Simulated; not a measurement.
# The pair FH···C₂H₆O: a pair, distance and angle, part 2 of 2

Aim: map the energy of the pair FH···C₂H₆O over two coordinates, and find its wells, ridges and stiffness.

RKS PBE-D4/def2-SVPD.

### 6 Point (1.348 Å, −30°)

Input file input.yaml:

```yaml
crystal:
  periodic: [false, false, false]
  atoms:
    - { symbol: F, position_ang: [0.119104, 1.432062, -2.182076] }
    - { symbol: H, position_ang: [0.213206, 0.620714, -1.667606] }
    - { symbol: C, position_ang: [-0.044636, -0.268587, 1.52078] }
    - { symbol: C, position_ang: [-0.112321, 0.398928, 0.157618] }
    - { symbol: O, position_ang: [0.300748, -0.48643, -0.903622] }
    - { symbol: H, position_ang: [-0.333762, 0.451474, 2.310419] }
    - { symbol: H, position_ang: [0.978852, -0.629939, 1.732968] }
    - { symbol: H, position_ang: [-0.74198, -1.1281, 1.583258] }
    - { symbol: H, position_ang: [0.585578, 1.254218, 0.096267] }
    - { symbol: H, position_ang: [-1.132543, 0.787047, -0.049578] }
    - { symbol: H, position_ang: [-0.273314, -1.272931, -0.912721] }
basis:
  gaussian: { orbitals: def2-SVPD }
hamiltonian:
  xc: pbe
  dispersion: d4
output:
  forces: true
```

Run with:

```console
dft run input.yaml --threads 1 --pin off --max-ram 2560MiB --backend cpu --events-out ev --progress --plain --runs-dir out
```

What it wrote:

```text
Warning: RAYON_NUM_THREADS=1 ignored (pool sized by the plan → 1); use --threads N
Engine: dft, x86_64-unknown-linux-gnu
Functional definition: PBE
  parameter kappa = 0.804
  parameter beta = 0.06672455060314922
  exchange = pbe_x(kappa = kappa, mu = beta*pi^2/3)
  correlation = pbe_c(beta = beta)
1156 factors; their error is unknown
mean field evaluation 1: about -6930.1962 eV, gradient 6.8e1 eV
mean field evaluation 2: about -6912.2034 eV, gradient 1.2e2 eV
mean field evaluation 4: about -6939.4928 eV, gradient 6.8e0 eV
mean field evaluation 8: about -6939.5926 eV, gradient 1.4e-1 eV
mean field evaluation 16: about -6939.5319 eV, gradient 1.9e-4 eV
mean field -6939.53187588 eV, -255.0230926549 hartree, gradient 1.9e-5 eV, S^2 0.000000; 0 other end points of the search recorded, 0 dependent functions left out
the calculation of the forces begins
reference -6939.53192169 eV, -255.0230943384 hartree; 18, 18 occupied and 124, 124 virtual orbitals, 1156 factors
Total energy: -6939.66471123 eV, -255.0279742639 hartree
Atom 0 at     0.119104     1.432062    -2.182076 Å, force    -0.073797     1.380791    -0.958187 eV/Å
Atom 1 at     0.213206     0.620714    -1.667606 Å, force     0.069338    -0.358106    -1.203115 eV/Å
Atom 2 at    -0.044636    -0.268587     1.520780 Å, force    -0.007910    -0.030625    -0.000484 eV/Å
Atom 3 at    -0.112321     0.398928     0.157618 Å, force    -0.125831    -0.132153     1.294552 eV/Å
Atom 4 at     0.300748    -0.486430    -0.903622 Å, force     0.205247    -0.819223     0.981713 eV/Å
Atom 5 at    -0.333762     0.451474     2.310419 Å, force     0.002962    -0.007413    -0.013489 eV/Å
Atom 6 at     0.978852    -0.629939     1.732968 Å, force    -0.001967    -0.001376     0.010538 eV/Å
Atom 7 at    -0.741980    -1.128100     1.583258 Å, force    -0.001457    -0.007342     0.020130 eV/Å
Atom 8 at     0.585578     1.254218     0.096267 Å, force    -0.065447    -0.060624     0.057294 eV/Å
Atom 9 at    -1.132543     0.787047    -0.049578 Å, force     0.059709    -0.019641    -0.013008 eV/Å
Atom 10 at    -0.273314    -1.272931    -0.912721 Å, force    -0.060847     0.055712    -0.175944 eV/Å
Dipole moment:    -0.232677    -0.559172     0.689081 e Å
```

It took 10 s on 1 thread of Intel Xeon at 2.50GHz (Skylake/Cascade Lake), shared host; peak memory 0.15 GiB.

Energy on the map's scale: −9 kJ/mol.

### 7 Point (1.424 Å, 60°)

input.yaml, as its differences from that of step 6:

```diff
@@ -3,4 +3,4 @@
   atoms:
-    - { symbol: F, position_ang: [0.119104, 1.432062, -2.182076] }
-    - { symbol: H, position_ang: [0.213206, 0.620714, -1.667606] }
+    - { symbol: F, position_ang: [0.777245, -1.753954, -2.871259] }
+    - { symbol: H, position_ang: [0.599924, -1.261041, -2.060448] }
     - { symbol: C, position_ang: [-0.044636, -0.268587, 1.52078] }
```

Run with:

```console
dft run input.yaml --threads 1 --pin off --max-ram 2560MiB --backend cpu --events-out ev --progress --plain --runs-dir out
```

What it wrote:

```text
Warning: RAYON_NUM_THREADS=1 ignored (pool sized by the plan → 1); use --threads N
[... 6 set-up lines as earlier in the session ...]
1156 factors; their error is unknown
mean field evaluation 1: about -6929.9620 eV, gradient 6.8e1 eV
mean field evaluation 2: about -6910.7486 eV, gradient 1.2e2 eV
mean field evaluation 4: about -6939.4275 eV, gradient 7.4e0 eV
mean field evaluation 8: about -6939.5391 eV, gradient 1.2e-1 eV
mean field evaluation 16: about -6939.4792 eV, gradient 2.0e-4 eV
mean field -6939.47921830 eV, -255.0211575246 hartree, gradient 7.7e-5 eV, S^2 0.000000; 0 other end points of the search recorded, 0 dependent functions left out
the calculation of the forces begins
reference -6939.47926446 eV, -255.0211592211 hartree; 18, 18 occupied and 124, 124 virtual orbitals, 1156 factors
Total energy: -6939.60154664 eV, -255.0256530081 hartree
Atom 0 at     0.777245    -1.753954    -2.871259 Å, force    -0.112469    -0.395326    -0.109861 eV/Å
Atom 1 at     0.599924    -1.261041    -2.060448 Å, force     1.027966     0.306036    -1.388830 eV/Å
Atom 2 at    -0.044636    -0.268587     1.520780 Å, force     0.001301    -0.013573     0.013018 eV/Å
Atom 3 at    -0.112321     0.398928     0.157618 Å, force     0.088969     0.096493    -0.049581 eV/Å
Atom 4 at     0.300748    -0.486430    -0.903622 Å, force    -0.447883     0.038314     0.796082 eV/Å
Atom 5 at    -0.333762     0.451474     2.310419 Å, force    -0.002284     0.009472     0.000554 eV/Å
Atom 6 at     0.978852    -0.629939     1.732968 Å, force    -0.005252     0.001265    -0.003622 eV/Å
Atom 7 at    -0.741980    -1.128100     1.583258 Å, force     0.005094     0.005920    -0.003398 eV/Å
Atom 8 at     0.585578     1.254218     0.096267 Å, force     0.005850    -0.013274    -0.007396 eV/Å
Atom 9 at    -1.132543     0.787047    -0.049578 Å, force     0.014172    -0.032962    -0.034784 eV/Å
Atom 10 at    -0.273314    -1.272931    -0.912721 Å, force    -0.575464    -0.002364     0.787820 eV/Å
Dipole moment:    -0.380706     0.328476     0.845084 e Å
```

Wall time 7.7 s (1 thread of Intel Xeon at 2.50GHz (Skylake/Cascade Lake), shared host); peak memory 0.16 GiB.

Energy on the map's scale: −2.9 kJ/mol.

### 8 Point (1.549 Å, 0°)

input.yaml, as its differences from that of step 7:

```diff
@@ -3,4 +3,4 @@
   atoms:
-    - { symbol: F, position_ang: [0.777245, -1.753954, -2.871259] }
-    - { symbol: H, position_ang: [0.599924, -1.261041, -2.060448] }
+    - { symbol: F, position_ang: [0.391722, 0.651688, -3.142889] }
+    - { symbol: H, position_ang: [0.376349, 0.19405, -2.293093] }
     - { symbol: C, position_ang: [-0.044636, -0.268587, 1.52078] }
```

Run with:

```console
dft run input.yaml --threads 1 --pin off --max-ram 2560MiB --backend cpu --events-out ev --progress --plain --runs-dir out
```

What it wrote:

```text
Warning: RAYON_NUM_THREADS=1 ignored (pool sized by the plan → 1); use --threads N
[... 6 set-up lines as earlier in the session ...]
1156 factors; their error is unknown
mean field evaluation 1: about -6930.4213 eV, gradient 6.8e1 eV
mean field evaluation 2: about -6910.6740 eV, gradient 1.2e2 eV
mean field evaluation 4: about -6939.9604 eV, gradient 7.2e0 eV
mean field evaluation 8: about -6940.0668 eV, gradient 1.3e-1 eV
mean field evaluation 16: about -6940.0062 eV, gradient 1.8e-4 eV
mean field -6940.00621456 eV, -255.0405242798 hartree, gradient 1.6e-5 eV, S^2 0.000000; 0 other end points of the search recorded, 0 dependent functions left out
the calculation of the forces begins
reference -6940.00626109 eV, -255.0405259899 hartree; 18, 18 occupied and 124, 124 virtual orbitals, 1156 factors
Total energy: -6940.13148857 eV, -255.0451280149 hartree
Atom 0 at     0.391722     0.651688    -3.142889 Å, force     0.007755     0.122099    -0.231056 eV/Å
Atom 1 at     0.376349     0.194050    -2.293093 Å, force     0.002142    -0.036834     0.060545 eV/Å
Atom 2 at    -0.044636    -0.268587     1.520780 Å, force     0.002623    -0.005361    -0.005165 eV/Å
Atom 3 at    -0.112321     0.398928     0.157618 Å, force    -0.004156     0.025979     0.028113 eV/Å
Atom 4 at     0.300748    -0.486430    -0.903622 Å, force    -0.012578    -0.091658     0.161216 eV/Å
Atom 5 at    -0.333762     0.451474     2.310419 Å, force     0.000315    -0.000209    -0.003595 eV/Å
Atom 6 at     0.978852    -0.629939     1.732968 Å, force    -0.000533     0.000254     0.000598 eV/Å
Atom 7 at    -0.741980    -1.128100     1.583258 Å, force     0.000044    -0.000181     0.001058 eV/Å
Atom 8 at     0.585578     1.254218     0.096267 Å, force    -0.001147    -0.002321    -0.003728 eV/Å
Atom 9 at    -1.132543     0.787047    -0.049578 Å, force     0.003728    -0.003278    -0.005246 eV/Å
Atom 10 at    -0.273314    -1.272931    -0.912721 Å, force     0.001808    -0.008490    -0.002741 eV/Å
Dipole moment:    -0.295343    -0.309232     0.895668 e Å
```

Run time: 9.9 s. Hardware: 1 thread of Intel Xeon at 2.50GHz (Skylake/Cascade Lake), shared host; peak memory 0.15 GiB.

That is −54 kJ/mol from the zero.

### 9 All points together

81 points were computed. Energies in kJ/mol, from the two partners far apart, frozen as in the relaxed pair, each in its own basis (no counterpoise correction):

| turn of F1, H2 about O5 (°) ↓, distance O5···H2 (Å) → | 1.348 | 1.424 | 1.549 | 1.702 | 1.878 | 2.073 | 2.284 | 2.509 | 2.748 |
| --- | --- | --- | --- | --- | --- | --- | --- | --- | --- |
| 60 | 10 | −3 | −15 | −21 | −22 | −20 | −17 | −14 | −11 |
| 45 | −10 | −21 | −30 | −33 | −32 | −28 | −23 | −18 | −14 |
| 30 | −25 | −35 | −43 | −44 | −40 | −34 | −28 | −22 | −17 |
| 15 | −36 | −44 | −51 | −51 | −46 | −39 | −31 | −25 | −19 |
| 0 | −39 | −48 | −54 | −53 | −48 | −40 | −32 | −25 | −20 |
| −15 | −34 | −43 | −50 | −50 | −45 | −38 | −31 | −24 | −19 |
| −30 | −9 | −21 | −32 | −37 | −36 | −31 | −26 | −21 | −16 |
| −45 | 79 | 55 | 26 | 5 | −8 | −14 | −16 | −15 | −13 |
| −60 | 416 | 347 | 253 | 166 | 96 | 46 | 16 | −1 | −7 |

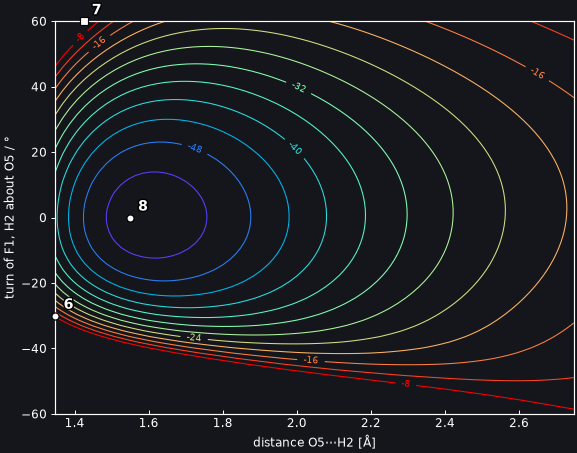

The map; numbers mark the steps of this session that print a point's run. In the figure: contour lines labelled in kJ/mol.

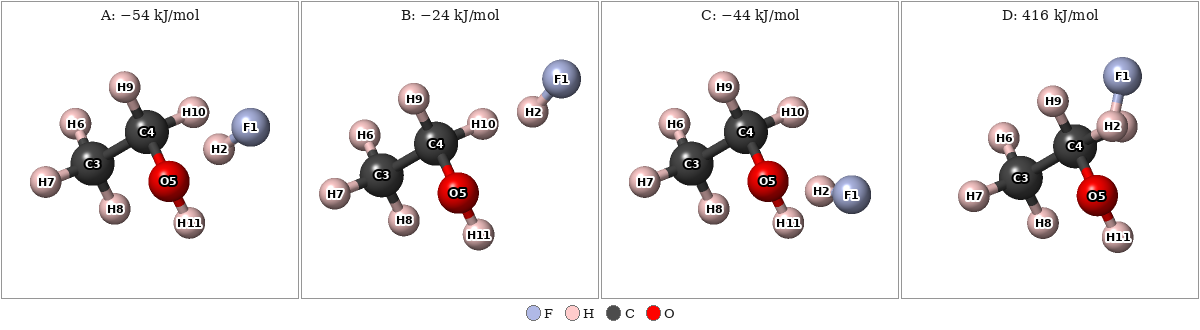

Structures on the grid, at one scale: A at (1.549 Å, 0°); B at (2.509 Å, −15°); C at (1.702 Å, 30°); D at (1.348 Å, −60°).

The dipole moment (D) at each point:

| turn of F1, H2 about O5 (°) ↓, distance O5···H2 (Å) → | 1.348 | 1.424 | 1.549 | 1.702 | 1.878 | 2.073 | 2.284 | 2.509 | 2.748 |
| --- | --- | --- | --- | --- | --- | --- | --- | --- | --- |
| 60 | 4.85 | 4.72 | 4.53 | 4.33 | 4.13 | 3.96 | 3.81 | 3.69 | 3.60 |
| 45 | 5.07 | 4.93 | 4.73 | 4.52 | 4.31 | 4.12 | 3.97 | 3.83 | 3.73 |
| 30 | 5.20 | 5.06 | 4.86 | 4.64 | 4.42 | 4.23 | 4.06 | 3.92 | 3.80 |
| 15 | 5.22 | 5.08 | 4.87 | 4.65 | 4.44 | 4.24 | 4.07 | 3.93 | 3.81 |
| 0 | 5.10 | 4.96 | 4.77 | 4.56 | 4.35 | 4.16 | 4.00 | 3.85 | 3.74 |
| −15 | 4.83 | 4.71 | 4.53 | 4.34 | 4.16 | 3.99 | 3.84 | 3.71 | 3.60 |
| −30 | 4.41 | 4.32 | 4.18 | 4.04 | 3.89 | 3.75 | 3.63 | 3.52 | 3.42 |
| −45 | 3.78 | 3.75 | 3.70 | 3.64 | 3.57 | 3.50 | 3.42 | 3.34 | 3.26 |
| −60 | 2.71 | 2.80 | 2.95 | 3.09 | 3.21 | 3.28 | 3.29 | 3.25 | 3.17 |

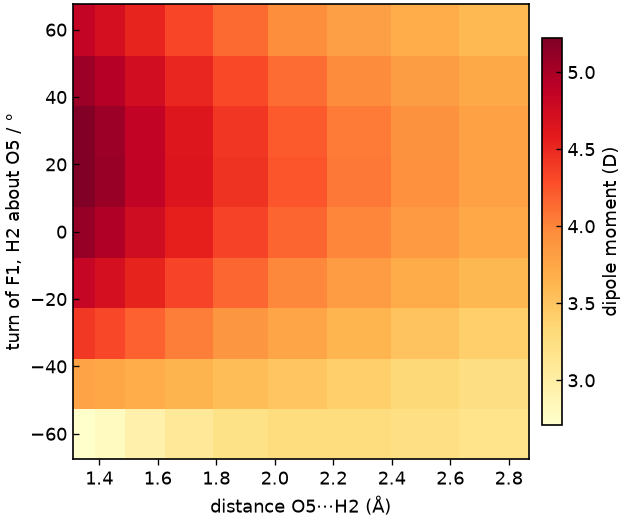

The dipole moment over the grid. In the figure: one coloured cell a grid point.

The largest force on an atom (eV/Å) at each point:

| turn of F1, H2 about O5 (°) ↓, distance O5···H2 (Å) → | 1.348 | 1.424 | 1.549 | 1.702 | 1.878 | 2.073 | 2.284 | 2.509 | 2.748 |
| --- | --- | --- | --- | --- | --- | --- | --- | --- | --- |
| 60 | 2.0 | 1.8 | 1.5 | 1.3 | 1.2 | 1.4 | 1.5 | 1.5 | 1.6 |
| 45 | 1.6 | 1.2 | 1.0 | 0.9 | 1.1 | 1.3 | 1.4 | 1.5 | 1.5 |
| 30 | 1.6 | 1.0 | 0.7 | 0.6 | 0.9 | 1.2 | 1.3 | 1.4 | 1.5 |
| 15 | 1.6 | 1.0 | 0.3 | 0.4 | 0.8 | 1.1 | 1.3 | 1.4 | 1.5 |
| 0 | 1.7 | 1.0 | 0.3 | 0.4 | 0.8 | 1.1 | 1.3 | 1.4 | 1.5 |
| −15 | 1.7 | 1.0 | 0.4 | 0.4 | 0.8 | 1.1 | 1.3 | 1.4 | 1.5 |
| −30 | 1.7 | 1.1 | 0.9 | 0.7 | 0.9 | 1.2 | 1.3 | 1.5 | 1.5 |
| −45 | 3.5 | 2.9 | 2.2 | 1.5 | 1.3 | 1.2 | 1.3 | 1.4 | 1.5 |
| −60 | 11.1 | 9.3 | 6.7 | 4.6 | 2.9 | 1.8 | 1.5 | 1.4 | 1.4 |

### 10 What came out

What follows sums up all 2 parts.

| quantity | value |
| --- | --- |
| lowest point | (1.549 Å, 0°), −54 kJ/mol |
| highest computed point | (1.348 Å, −60°), 470 kJ/mol above the lowest |
| dipole moment (D) | 2.71 at (1.348 Å, −60°) to 5.22 at (1.348 Å, 15°); 4.77 at the lowest point |
| largest force on an atom (eV/Å) | 0.3 at (1.549 Å, 0°) to 11.1 at (1.348 Å, −60°); 0.3 at the lowest point |
| time for the whole task | 17 min on 1 thread, shared host |

The lowest computed point is at (1.549 Å, 0°), −54 kJ/mol from the two partners far apart, frozen as in the relaxed pair, each in its own basis (no counterpoise correction). The grid is coarse, so the lowest point of the scanned range may lie between grid points; coordinates that were held can hide deeper minima. No other kind of well shows on this grid. The highest computed point, (1.348 Å, −60°), lies 470 kJ/mol above the lowest. Round the minimum the two coordinates are nearly uncoupled. No counterpoise correction was made, so wells between separate parts tend to come out somewhat too deep.
